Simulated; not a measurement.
# HfZrS4: a closer look at a trial structure

This session takes a relaxed cell of HfZrS4 and sets out to compute bands, density of states and charges, tighten the relaxation, compute its phonons and locate the band edges and the effective masses.

Program: an electronic-structure code. Level of theory: DFT PBE, scalar-relativistic, plane waves, PAW. These are calculated values, not measurements.

1 further run of the same task is left out (it didn't finish).

## (1) Starting point

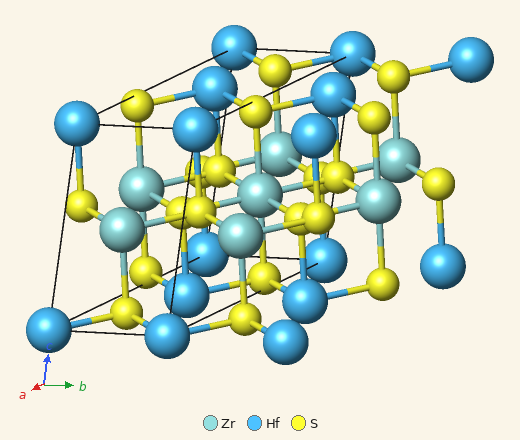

The starting structure, seen slightly off an axis (zirconium light teal, hafnium blue, sulfur yellow). 1×2×1 cells are drawn. Atoms on the faces are drawn again on the opposite ones. The cell drawn here is the conventional one.

As a file:

```
Zr Hf S
1.0
     7.49722   -1.83440    0.11486
     7.49722    1.83440    0.11486
    -2.77569    0.00000    5.71334
Zr Hf S
1 1 4
Direct
  0.50000 0.50000 0.50000
  0.00000 0.00000 0.00000
  0.39355 0.39355 0.05803
  0.89335 0.89335 0.56231
  0.60645 0.60645 0.94197
  0.10665 0.10665 0.43769
```

The cell was relaxed beforehand at this level, from a generated guess; it needn't be the stable form of this composition. At a tolerance of 0.02 Å it has space group C2/m (No. 12); it has 26.39 Å³/atom, an uncorrected energy of -1.57 eV/atom over the elements.

## (2) Static run: bands, density of states and charges

File input.yaml:

```yaml
crystal:
  lattice:
    - [7.4972180752, -1.8343953802, 0.1148566752]
    - [7.4972180752, 1.8343953802, 0.1148566752]
    - [-2.7756876875, 0.0, 5.7133351124]
  atoms:
    - { symbol: Zr, position: [0.5, 0.5, 0.5] }
    - { symbol: Hf, position: [0.0, 0.0, 0.0] }
    - { symbol: S, position: [0.3935514477, 0.3935514477, 0.0580349649] }
    - { symbol: S, position: [0.8933470148, 0.8933470148, 0.5623110917] }
    - { symbol: S, position: [0.6064485523, 0.6064485523, 0.9419650351] }
    - { symbol: S, position: [0.1066529852, 0.1066529852, 0.4376889083] }
basis:
  ecutwfc: 420
kpoints:
  mp_grid: { grid: [8, 8, 6] }
  band_path:
    path:
      - [[0.0, 0.0, 0.0], [-0.2682269, 0.2682269, 0.0]]
      - [[-0.7317731, -0.2682269, 0.0], [-0.5, -0.5, 0.0], [0.0, 0.0, 0.0], [-0.5, -0.5, 0.5], [-0.74998229, -0.25001771, 0.5]]
      - [[-0.25001771, 0.25001771, 0.5], [0.0, 0.0, 0.5], [0.0, 0.0, 0.0]]
      - [[-0.5, 0.0, 0.5], [0.0, 0.0, 0.0], [-0.5, 0.0, 0.0]]
    npoints: 14
hamiltonian:
  xc: pbe
scf:
  occupations: { method: gaussian, width: 0.02 }
  n_extra_bands: 15
output:
  forces: true
  stress: true
  eigenvalues: true
  populations: true
  dos: { projected: true, de: 0.02, nscf_kmesh: { grid: [12, 12, 9] } }
  bader: true
```

Launch:

```
dft run input.yaml --threads 1 --pin off --max-ram 2560MiB --backend cpu --events-out ev --progress --plain --runs-dir out
```

The log of the run:

```text
Warning: RAYON_NUM_THREADS=1 ignored (pool sized by the plan → 1); use --threads N
basis.fft_grid_basis auto: the FFT boxes are laid along the combinations [[1, -1, 0], [0, 1, 0], [0, 0, 1]] of the cell's own vectors, 3.669, 7.719 and 6.352 Å long. The dense box has 25×54×45 points. Along the cell's own vectors, as sized, it would have 54×54×45, 2.16 times as many. Of the 4 symmetry operations that the crystal satisfies within crystal.symmetry.tolerance (time reversal apart; of a slab, those that keep its plane) the dense box along the cell's own vectors carries 4, and the one as laid loses 2 of those. basis.fft_grid_basis: typed keeps the cell's own vectors: state it where this run's energies or levels are differenced outside the engine with another run's, or held beside a run that keeps those vectors.
scf.n_extra_bands = 15 over 31 filled bands (N_el = 62.0): the run solves 46 bands
Engine: dft, x86_64-unknown-linux-gnu
Pseudopotentials: kind: paw
Pseudopotential: Zr, paw, valence charge 12, recommended cutoff 420 eV (normal), Zr.paw
Pseudopotential: Hf, paw, valence charge 26, recommended cutoff 420 eV (normal), Hf.paw
Pseudopotential: S, paw, valence charge 6, recommended cutoff 420 eV (normal), S.paw
Functional definition: PBE
  parameter kappa = 0.804
  parameter beta = 0.06672455060314922
  exchange = pbe_x(kappa = kappa, mu = beta*pi^2/3)
  correlation = pbe_c(beta = beta)
Crystal: 6 atoms, lattice volume = 158.319 Å³
Basis set: ecut = 420 eV, 3079 PW (Γ), FFT grids on a1−a2, a2, a3, exchange–correlation on 50×108×90 points (8 copies of the dense FFT grid, shifted against one another)
Bands: 46, of which v1, the nominal top of the filled ones, is band 31 counted from 1 (30 counted from 0)
Symmetry: 4 space group operations
Space group: C2/m (ITA 12), of the structure as read, at distance tolerance 5.4e-5 Å
k-points: 114 of 384
Non-local potential: Zr, projectors of the file, l = 0: 3, l = 1: 2, l = 2: 2, l = 3: 2
Non-local potential: Hf, projectors of the file, l = 0: 3, l = 1: 2, l = 2: 2, l = 3: 3
Non-local potential: S, projectors of the file, l = 0: 2, l = 1: 2, l = 2: 2
PAW form: soft (Blöchl's): semilocal exchange-correlation on the pseudo side does not see the compensation charge
PAW one-centre angular grid: Zr, 590 points (default); XC on 64 Gauss nodes
PAW one-centre angular grid: Hf, 590 points (default); XC on 64 Gauss nodes
PAW one-centre angular grid: S, 110 points (default); XC on 64 Gauss nodes
Initial density: superposition of atomic densities (neutral atoms: chi_scale 0, normalization atom), corrected by the library's trained network
Initial wavefunctions: pseudopotential atomic-orbital guess
Functional: x = pbe(κ = 0.804, μ = 0.2195149727645171), c = pbe(β = 0.06672455060314922)
SCF iter   1: F=—  HF=-23522.863645 eV  |F-HF|=—  |Δ(HF+E_count)|=         —  Δρ=1.35e-3  dr2=3.33e-3  ethr=1.77e-3  ⟨swp⟩=6.1  Hψ=20480  notcnv=0  defer=290
preconditioner: auto → Resta (q_TF=auto, 2.334 Å⁻¹)  ε∞=3.8  [insulator: Δε(μ)=1.151 eV  Ē_g=12.000 eV  σ=0.020 eV  W_gap=1.00  n_scr=38 (ndim 8)  ℏωp=20.0 eV  f_vac=0.185  D(μ)=0.00/eV (n_scr^D=0)  ε∞_Penn≈3.8]
SCF iter   2: F=—  HF=-23522.861918 eV  |F-HF|=—  |Δ(HF+E_count)|=   1.73e-3  Δρ=7.79e-4  dr2=7.04e-4  ethr=5.38e-6  ⟨swp⟩=2.0  Hψ=9930  notcnv=0  defer=896
SCF iter   3: F=—  HF=-23522.862309 eV  |F-HF|=—  |Δ(HF+E_count)|=   3.91e-4  Δρ=2.63e-4  dr2=2.66e-4  ethr=1.14e-6  ⟨swp⟩=2.0  Hψ=5924  notcnv=0  defer=896
SCF iter   4: F=—  HF=-23522.862362 eV  |F-HF|=—  |Δ(HF+E_count)|=   5.29e-5  Δρ=6.66e-5  dr2=1.91e-5  ethr=4.30e-7  ⟨swp⟩=2.0  Hψ=5598  notcnv=0  defer=896
SCF iter   5: F=—  HF=-23522.862410 eV  |F-HF|=—  |Δ(HF+E_count)|=   4.84e-5  Δρ=4.09e-5  dr2=3.58e-6  ethr=3.09e-8  ⟨swp⟩=2.0  Hψ=7800  notcnv=0  defer=896
SCF iter   6: F=—  HF=-23522.862413 eV  |F-HF|=—  |Δ(HF+E_count)|=   3.04e-6  Δρ=1.75e-5  dr2=8.00e-7  ethr=5.78e-9  ⟨swp⟩=2.0  Hψ=7815  notcnv=0  defer=896
SCF iter   7: F=—  HF=-23522.862414 eV  |F-HF|=—  |Δ(HF+E_count)|=   3.12e-7  Δρ=6.67e-6  dr2=1.20e-7  ethr=1.29e-9  ⟨swp⟩=2.0  Hψ=7541  notcnv=0  defer=896
SCF iter   8: F=-23522.862414 eV  HF=-23522.862414 eV  |F-HF|=1.10e-8  |Δ(HF+E_count)|=   1.28e-7  Δρ=2.42e-6  dr2=1.57e-8  ethr=1.61e-10  ⟨swp⟩=12.3  Hψ=24118  notcnv=0
SCF 1 converged in 8 iterations: F = -23522.862414 eV  dr2 = 1.57e-8
NSCF: frozen V_eff on 130 k-points
NSCF: frozen V_eff on 355 k-points
SCF converged after 8 iterations
Free energy (F): -23522.862414 eV
Harris-Foulkes:  -23522.862414 eV  (|F-HF|=1.10e-8)
Internal energy: -23522.862414 eV  (E = F + TS)
E sigma→0 (E₀):  -23522.862414 eV
Fermi energy:    6.393392 eV
--- Per-component energies (eV) ---
  E_band       = -518.034016
  E_kinetic    = 1178.668125
  E_local      = -11437.543026  (includes V_loc(G=0)·N_el)
  E_nonlocal   = -1052.537730
  E_hartree    = 5136.643789
  E_xc         = -850.028900
  E_vxc        = -806.431587  (∫ρ·V_xc dr)
  E_paw        = -12280.941507  (= ΣΔE_a)
  E_vpaw       = 1326.530207  (= ΣTr[D̂ρ^β])
  E_aug_tail   = 0.000029  (compensation charges beyond the density's cutoff)
  E_ewald      = -4217.123193
  E_smearing   = -0.000000  (= −TS)
  E_closure    = -0.000000  (closes the sum)
  Σ components = -23522.862414   (vs F -23522.862414, Δ=0.00e0)
--- Forces (eV/Å), atoms counted from 1 ---
  atom   1  Zr     0.00000000    -0.00000000     0.00000000
  atom   2  Hf     0.00000000    -0.00000000     0.00000000
  atom   3  S      0.00167480    -0.00000000     0.00128936
  atom   4  S      0.00003111    -0.00000000     0.00183602
  atom   5  S     -0.00167480     0.00000000    -0.00128936
  atom   6  S     -0.00003111     0.00000000    -0.00183602
  max |Σ_I F_I| component: 2.71e-19 eV/Å
--- Stress (GPa, compression-positive) ---
        0.008744       0.000000      -0.013457
        0.000000       0.003878       0.000000
       -0.013457       0.000000       0.014157
  P = ⅓ Tr σ = 0.0089 GPa (0.089 kbar)
--- Band table (eV; the first three rows and the last of 114) ---
  k-point 0: bands = ["-56.0918", "-43.1152", "-24.7568", "-24.7457", "-24.6812", "-21.1566", "-21.1474", "-21.0570", "-6.7791", "-6.1401", "-6.0798", "-6.0522", "-6.0375", "-6.0325", "-6.0317", "-6.0256", "-5.7953", "-5.3687", "-5.2202", "1.3437", "1.8433", "2.9085", "3.2014", "3.2055", "3.4233", "3.6168", "4.7859", "4.8359", "5.3839", "5.8129", "5.8163", "6.9705", "7.6559", "7.7110", "8.3631", "9.5269", "9.7716", "11.1307", "11.1579", "11.2000", "11.7611", "11.8735", "11.9242", "12.5189", "12.8345", "14.1105"]
  k-point 1: bands = ["-56.0918", "-43.1152", "-24.7565", "-24.7455", "-24.6812", "-21.1577", "-21.1476", "-21.0571", "-6.7057", "-6.1442", "-6.0875", "-6.0523", "-6.0375", "-6.0325", "-6.0317", "-6.0257", "-5.7925", "-5.3906", "-5.2950", "1.5230", "1.9575", "2.7786", "3.0805", "3.2426", "3.4450", "3.6709", "4.8236", "4.8408", "5.3271", "5.4527", "5.6181", "7.0192", "7.7715", "7.8908", "8.4885", "9.4593", "9.7177", "10.8295", "11.0590", "11.5504", "11.6984", "11.9396", "12.2687", "12.5682", "12.7267", "14.7629"]
  k-point 2: bands = ["-56.0918", "-43.1152", "-24.7559", "-24.7450", "-24.6812", "-21.1599", "-21.1481", "-21.0572", "-6.5064", "-6.1531", "-6.1206", "-6.0524", "-6.0376", "-6.0325", "-6.0318", "-6.0258", "-5.8271", "-5.4756", "-5.3959", "1.9522", "2.2412", "2.7105", "2.8474", "3.3426", "3.4791", "3.4947", "4.3716", "4.8307", "5.1220", "5.2536", "5.5304", "7.1374", "7.6758", "8.3444", "8.8504", "9.2914", "9.6701", "10.4486", "10.9248", "11.0889", "11.5615", "12.4848", "12.8905", "13.1947", "13.4508", "14.8204"]
  k-point 113: bands = ["-56.0918", "-43.1152", "-24.7556", "-24.7447", "-24.6811", "-21.1610", "-21.1482", "-21.0572", "-6.2633", "-6.2461", "-6.1529", "-6.0524", "-6.0377", "-6.0325", "-6.0318", "-6.0258", "-5.8839", "-5.5311", "-5.4398", "2.3879", "2.5084", "2.6518", "2.7203", "3.4346", "3.4888", "3.5333", "3.6138", "4.9116", "4.9439", "5.2726", "5.2938", "7.3116", "7.5925", "8.6161", "8.9375", "9.1530", "9.4075", "10.5631", "10.9559", "11.1344", "11.5974", "12.9361", "13.1294", "13.8336", "14.1837", "14.4287"]
--- Löwdin populations: 6 sites ---
  site symbol       q [e]
     0     Zr     11.1656
     1     Hf     25.2237
     2      S      6.3313
     3      S      6.3335
     4      S      6.3313
     5      S      6.3335
  spilling = 0.004535 (of n_electrons = 62.000000)
--- Bader charges: 6 sites ---
  site symbol  charge [e]  shift [e]
     0     Zr      2.0946     0.0011
     1     Hf      2.1428     0.0008
     2      S     -1.0653     0.0004
     3      S     -1.0534     0.0005
     4      S     -1.0652     0.0004
     5      S     -1.0534     0.0005
  estimated error of the sums over rays = 8.0e-4 e
```

It took 8.6 min on 1 thread of Intel Xeon at 2.50GHz (Skylake/Cascade Lake), shared host; peak memory 1.5 GiB.

Per atom:

```
atom  Löwdin electrons  Bader charge (e)  Bader volume (Å³)
 Zr1             11.17             +2.09               12.7
 Hf2             25.22             +2.14               12.6
  S3              6.33             -1.07               32.1
  S4              6.33             -1.05               32.1
  S5              6.33             -1.07               32.1
  S6              6.33             -1.05               32.1
```

The Löwdin counts miss 0.28 of the 62 electrons, which the atomic orbitals do not span, so they are no charges.

bands.tsv at the labelled points (eV, zero at the valence-band top; the bands nearest the gap):

```tsv
point	band 28	band 29	band 30	band 31	band 32	band 33	band 34	band 35
Γ	-0.98	-0.43	0.00	0.00	1.15	1.84	1.90	2.55
C	-1.96	-1.94	-1.26	-0.97	2.23	2.64	2.67	3.24
C2	-1.96	-1.94	-1.26	-0.97	2.23	2.64	2.67	3.24
Y2	-1.17	-1.02	-0.02	-0.02	1.25	1.83	1.90	2.76
Γ	-0.98	-0.43	0.00	0.00	1.15	1.84	1.90	2.55
M2	-0.91	-0.87	-0.54	-0.52	1.50	1.78	2.80	3.12
D	-1.20	-1.20	-1.02	-0.96	1.19	1.26	3.44	3.75
D2	-1.20	-1.20	-1.02	-0.96	1.19	1.26	3.44	3.75
A	-0.87	-0.84	-0.40	-0.38	1.44	1.72	2.80	3.30
Γ	-0.98	-0.43	0.00	0.00	1.15	1.84	1.90	2.55
L2	-1.35	-1.07	-1.00	-0.95	1.16	1.28	3.44	3.75
Γ	-0.98	-0.43	0.00	0.00	1.15	1.84	1.90	2.55
V2	-2.02	-1.93	-1.17	-1.06	2.22	2.66	2.73	3.15
```

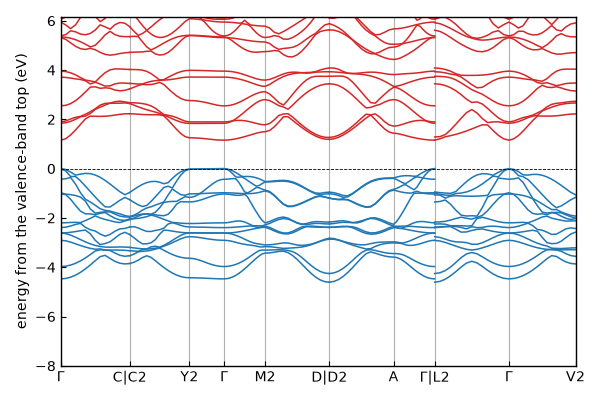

Bands along the path; filled bands blue, empty bands red. Deeper bands lie below the window drawn.

Counts of states by energy window (eV from the valence-band top), total and by projection:

```
from  to  total  Zr 4d  Hf 5d  S 3p
  -4  -3   6.03   0.67   0.67  4.11
  -3  -2   7.75   1.06   1.02  5.34
  -2  -1   5.65   0.35   0.33  4.69
  -1   0   3.60   0.11   0.10  3.29
   0   1   0.00   0.00   0.00  0.00
   1   2   2.52   1.21   0.67  0.47
   2   3   3.46   1.70   0.91  0.69
   3   4   5.64   1.86   2.64  0.85
   4   5   2.13   0.79   0.48  0.52
   5   6   4.43   1.09   1.17  1.31
   6   7   3.05   0.19   0.69  0.51
```

A further 39 or so states lie below the table's range.

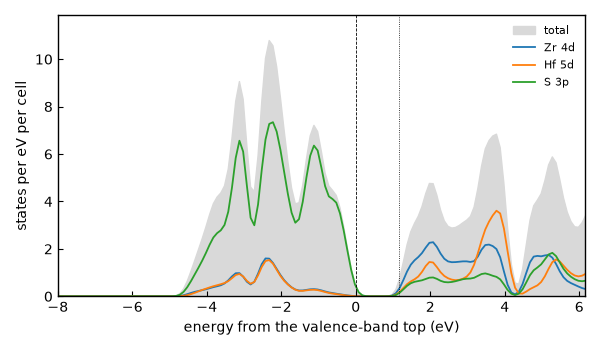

Total and projected density of states, smoothed over about 0.40 eV. The dotted line marks the lowest empty level found on the path.

(Continued in part 2 of 3.)
